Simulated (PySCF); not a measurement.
## CH4O2Si: EPR calculation

System: CH4O2Si, multiplicity 3, SMILES CO[Si]O.
Method: UKS B3LYP, IGLO-III on C O Si, pcH-1 on H, non-relativistic, mean-field spin-orbit, GIAO (PySCF 2.14.0).

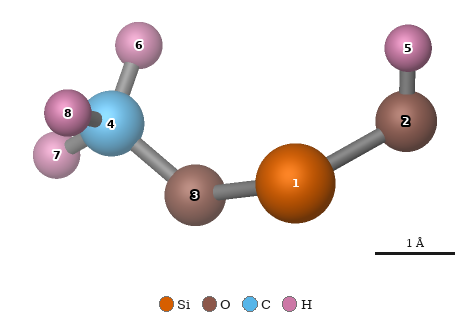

Fig. 1: The structure as given in the input (ball-and-stick view, seen at a tilt; atoms are numbered from 1 in the order of the input). Bond lengths as drawn: C–H 1.10 Å, C–O 1.41 Å, H–O 0.96 Å and O–Si 1.67 to 1.68 Å.

## Input
```
{"job": {"kind": "epr"}, "charge": 0, "multiplicity": 3}
Si     1.297200    -0.889155     0.230708
O      2.517258     0.157626    -0.256673
O     -0.211011    -0.797201    -0.486700
C     -1.284357    -0.012472    -0.026263
H      2.600340     0.933707     0.309376
H     -1.050984     1.065944    -0.065309
H     -2.149482    -0.203728    -0.679449
H     -1.569629    -0.267199     1.008827
```

The first line tells a small driver script what to run in PySCF; the rest is the geometry in Å.

Launched with:
```bash
OMP_NUM_THREADS=1 python <driver script> task.json out
```

## Log
```
UKS, coarse grid
  cycle   1  E = -480.33304255  |g| = 7.22e-01
  cycle   2  E = -479.69596314  |g| = 1.45e+00
  cycle   3  E = -480.51620205  |g| = 8.78e-02
  cycle   4  E = -480.51826726  |g| = 6.58e-02
  cycle   5  E = -480.51962395  |g| = 2.40e-02
  cycle   6  E = -480.51984249  |g| = 2.59e-03
  cycle   7  E = -480.51984832  |g| = 1.05e-03
  cycle   8  E = -480.51984927  |g| = 4.71e-04
UKS, final grid
  cycle   1  E = -480.51983524  |g| = 6.97e-04
  cycle   2  E = -480.51983491  |g| = 1.24e-03
  cycle   3  E = -480.51983543  |g| = 9.28e-05
  cycle   4  E = -480.51983544  |g| = 3.61e-05
  cycle   5  E = -480.51983544  |g| = 2.12e-05
E = -480.51983544 Eh   <S^2> = 2.0023 (exact 2.0000)
g shifts (ppm)      1          2          3
  rmc          -179       -179       -179
  gc             49         18         44
  oz_so       -3306      -1363        -21
  total       -3435      -1524       -156
hyperfine (MHz)  atom isotope    a_iso     a_fc   dipolar eigenvalues
    0  29Si    -777.67    -779.13    -84.88     11.98     72.90
    1   17O     -40.92     -40.89    -21.72      6.62     15.10
    2   17O     -48.81     -48.77    -23.25      8.50     14.75
    3   13C      26.29      26.29     -1.91     -1.78      3.68
    4    1H      23.68      23.67     -9.48     -2.90     12.39
    5    1H      -0.10      -0.10     -2.69     -1.32      4.01
    6    1H       5.24       5.24     -2.18     -1.23      3.41
    7    1H       1.26       1.26     -3.17     -1.49      4.66
zero-field splitting (cm-1)  D = 0.1659  E = 0.0194  (spin-spin -0.2109, spin-orbit -0.2570)
```

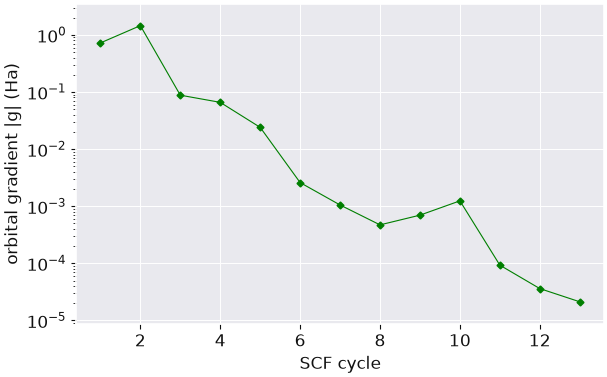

Fig. 2: Convergence of the self-consistent field: orbital gradient |g| against the SCF cycle. All cycles printed in the log are drawn one after another.

## Summary

- outcome: converged
- total energy: −480.519835 hartree
- ⟨S²⟩: 2.002
- isotropic g: 2.0006
- hardware: 1 CPU thread, shared host
- wall time: 22 s
- peak memory: 0.56 GiB

Hardware: one thread of Arm Neoverse V2. The machine was shared with other jobs.
